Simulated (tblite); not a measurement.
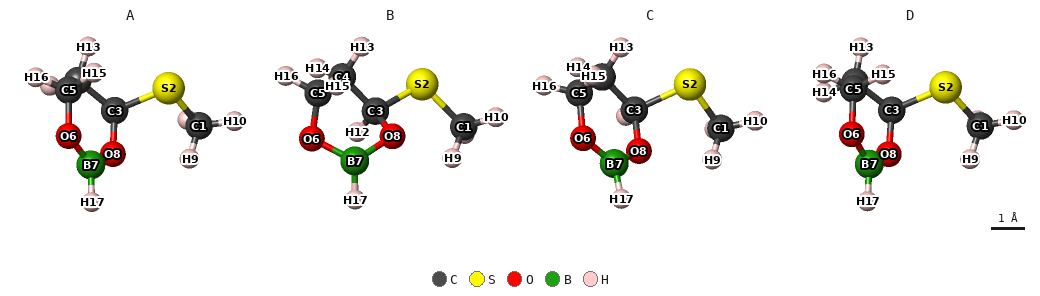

4 geometries from one relaxation of C4H9BO2S, in shuffled order. The picture is a ball-and-stick view, seen at a tilt.

All numbers below come from GFN2-xTB geometry optimisation, gas phase in tblite. 

Question: Order the frames from highest to lowest energy.

Answer: B, C, A, D. They are steps 0, 31, 59, 117, at +1.622 eV, +0.306 eV, +0.152 eV relative to the last. The atom that moves furthest after the best rigid fit is an O atom (1.32 Å). Largest moves by element: O 1.32 Å, H 1.06 Å, S 0.96 Å, C 0.49 Å, B 0.36 Å. Among the contacts that change: B–O 1.468 → 1.342 Å, B–O 1.473 → 1.364 Å, C–S 1.808 → 1.846 Å, C–H 1.115 → 1.089 Å. Bond angles that change, for instance: C–O–B 105.3° → 119.6°, C–O–B 109.2° → 120.0°, C–S–C 107.4° → 98.1°. Groups turn about C–O by about 95°, C–C by about 80°, C–S by about 40°. Over 117 geometry steps the energy falls by 1.622 eV. Cost: 1.3 s on 1 thread of Arm Neoverse N1, with other jobs on the host.
